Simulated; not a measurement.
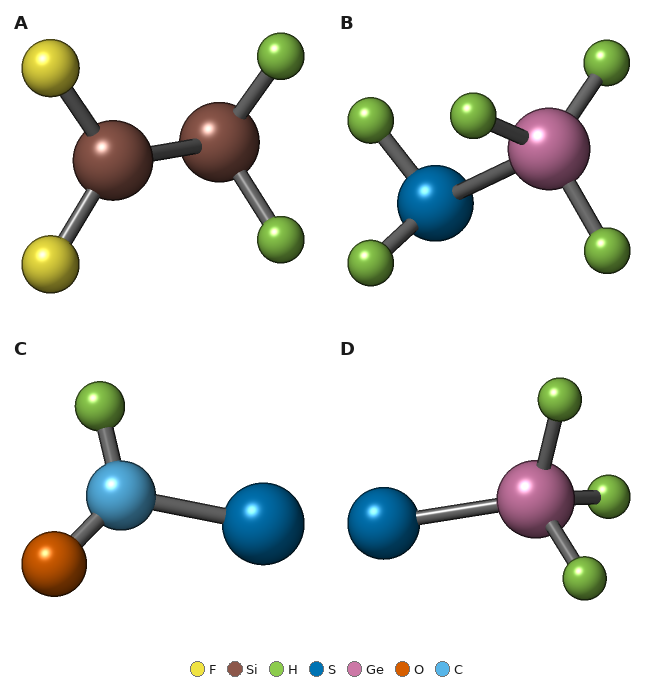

```sh
dft run in.yaml --threads 2 --pin off --events-out ev --progress --plain --max-ram 4352MiB
```

```yaml
crystal:
  periodic: [false, false, false]
  atoms:
    - {symbol: S, position_ang: [-0.234584, -1.373029, -0.403404]}
    - {symbol: Ge, position_ang: [0.397116, 0.911784, -0.077387]}
    - {symbol: H, position_ang: [-0.021556, -1.807396, 0.857730]}
    - {symbol: H, position_ang: [-1.564882, -1.226592, -0.220726]}
    - {symbol: H, position_ang: [-0.132760, 1.486616, -1.382693]}
    - {symbol: H, position_ang: [-0.346335, 1.286195, 1.196659]}
    - {symbol: H, position_ang: [1.902992, 0.722423, 0.029821]}
basis:
  gaussian: {orbitals: def2-TZVPP}
total_charge: 1
hamiltonian: {xc: {name: wB97M-V}}
```

Which picture belongs to the input above?

Answer. B. The file holds GeH5S(+), `[SH2+][GeH3]`.

Time and hardware: 4 timed runs behind this (inputs of 4 to 7 atoms) needed 19 s to 2.3 min of wall time each, on 2 threads of various AMD EPYC, Arm Neoverse and Intel Xeon processors. Of these: wB97M-V/def2-TZVPP, 19 s. The hosts were shared, and the program was a development build.
